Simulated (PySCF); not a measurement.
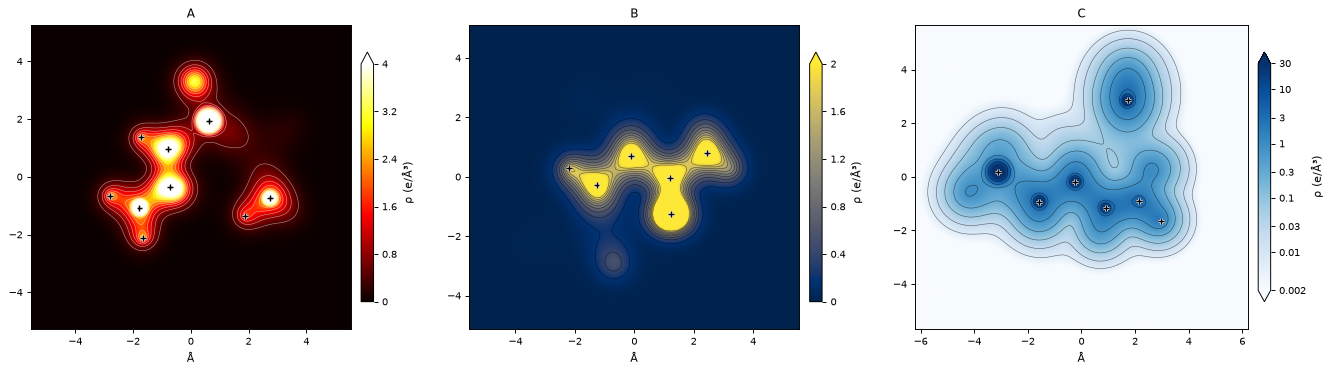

The total electron density of 3 systems, each on a plane through atoms (crosses mark nuclei in the plane).

These are results of PBE0/pcSseg-1, SCF density, gas phase, non-relativistic (PySCF 2.14.0), not measurements.

System 1: C₂H₉FN₂Si₂, the plane of atoms N2, C1 and H9. Geometry: GFN2-xTB.

```xyz
16

C     2.4166    1.3726    0.8960
N     1.4051    0.7297    0.4992
N     1.5426   -0.4687   -0.0783
Si    0.1852   -1.2727   -0.8045
F     0.6967   -2.8104   -0.7487
Si   -1.6828   -0.9099    0.4899
C    -2.0893    0.9429    0.5337
H     2.2517    2.3237    1.3687
H     3.4441    1.0166    0.7887
H     2.4997   -0.8116   -0.1871
H     0.1988   -1.0474   -2.2535
H    -2.8370   -1.6421   -0.0646
H    -1.5306   -1.3942    1.8727
H    -2.3420    1.3180   -0.4544
H    -2.9306    1.1508    1.1882
H    -1.2360    1.5116    0.8920
```

System 2: C₅H₁₃FOSi₂, the plane of atoms C4, C7 and O9. Geometry: GFN2-xTB.

```yaml
atoms:
  - { symbol: C, position_ang: [3.5181, 0.1141, 0.4842] }
  - { symbol: Si, position_ang: [1.9126, 0.6044, -0.4185] }
  - { symbol: C, position_ang: [0.6423, -0.7420, 0.0730] }
  - { symbol: C, position_ang: [-0.7621, -0.1895, 0.3216] }
  - { symbol: Si, position_ang: [-2.0129, -1.6248, 0.4611] }
  - { symbol: F, position_ang: [-1.4352, -2.6125, 1.5933] }
  - { symbol: C, position_ang: [-1.1334, 0.7997, -0.7340] }
  - { symbol: C, position_ang: [-2.5121, 1.4028, -0.6443] }
  - { symbol: O, position_ang: [-0.3653, 1.1018, -1.6192] }
  - { symbol: H, position_ang: [4.3194, 0.8047, 0.2443] }
  - { symbol: H, position_ang: [3.4011, 0.1153, 1.5640] }
  - { symbol: H, position_ang: [3.8471, -0.8794, 0.1944] }
  - { symbol: H, position_ang: [2.2021, 0.6211, -1.8499] }
  - { symbol: H, position_ang: [1.5129, 1.9152, 0.1124] }
  - { symbol: H, position_ang: [0.5996, -1.4726, -0.7368] }
  - { symbol: H, position_ang: [0.9709, -1.2788, 0.9624] }
  - { symbol: H, position_ang: [-0.7737, 0.3562, 1.2721] }
  - { symbol: H, position_ang: [-2.0607, -2.4165, -0.7568] }
  - { symbol: H, position_ang: [-3.3131, -1.2234, 0.9789] }
  - { symbol: H, position_ang: [-3.2276, 0.7117, -1.0872] }
  - { symbol: H, position_ang: [-2.5426, 2.3336, -1.2053] }
  - { symbol: H, position_ang: [-2.7978, 1.5782, 0.3886] }
```

System 3: C₆H₁₁NOSi₂, the plane of atoms C5, C6 and Si7. Geometry: GFN2-xTB.

```tsv
atom	x (Å)	y (Å)	z (Å)
N	-3.5555	-0.1776	-2.1246
C	-3.0288	0.2689	-1.2110
Si	-2.1461	1.0218	0.2607
C	-0.2815	0.9877	-0.0855
C	0.2458	-0.4335	0.1655
C	1.7712	-0.4907	0.0501
Si	2.4754	0.0209	-1.6434
C	-0.1927	-0.9628	1.5070
C	-1.3638	-0.7287	2.0767
O	-2.3498	0.0472	1.5543
H	-2.7590	2.2879	0.6306
H	-0.0315	1.2894	-1.1015
H	0.2337	1.6764	0.5877
H	-0.1790	-1.0939	-0.6051
H	2.2069	0.1329	0.8348
H	2.0905	-1.5147	0.2598
H	1.6870	-0.6105	-2.7028
H	3.8665	-0.4314	-1.7060
H	2.4456	1.4770	-1.8083
H	0.5008	-1.6073	2.0245
H	-1.6445	-1.1422	3.0358
```

Q: Match each panel to its system.

A: Panel A is system 1, C₂H₉FN₂Si₂: the plane holds C, N, Si and H. C–N (1.26 Å): the density is about 2.8 e/Å³ at the midpoint. Panel B is system 2, C₅H₁₃FOSi₂: the plane holds C, O and H. C–O (1.21 Å): the density is about 3.3 e/Å³ at the midpoint. Panel C is system 3, C₆H₁₁NOSi₂: the plane holds C, Si and H. C–C (1.32 Å): the density is about 2.3 e/Å³ at the midpoint.

Run times: 3 timed runs behind this (PBE0/pcSseg-1 NMR shielding; inputs of 16 to 22 atoms) needed 61 s to 2.2 min of wall time each, on one thread of Arm Neoverse N1. The hosts were shared with other jobs.
